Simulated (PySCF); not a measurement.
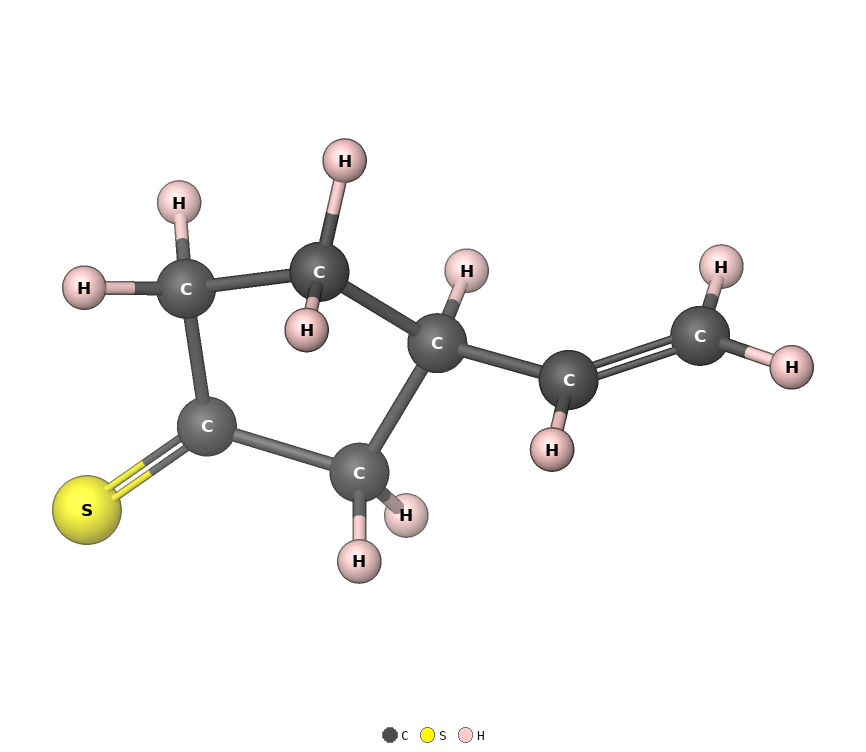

Distant atoms are faded towards the background colour. The geometry was computed by an optimisation with PBE0-D3(BJ)/def2-SVP. No frequency run is at hand to confirm it as a minimum.

Question: List the symmetry elements and name the point group.

Answer: It has no symmetry element but the identity, so the point group is C1. The group has 1 operation. The geometry is chiral, and symmetry allows a dipole moment.

The PBE0-D3(BJ)/def2-SVP geometry optimisation behind this (18 atoms in its input) took 64 s of wall time on one thread (processor not recorded).
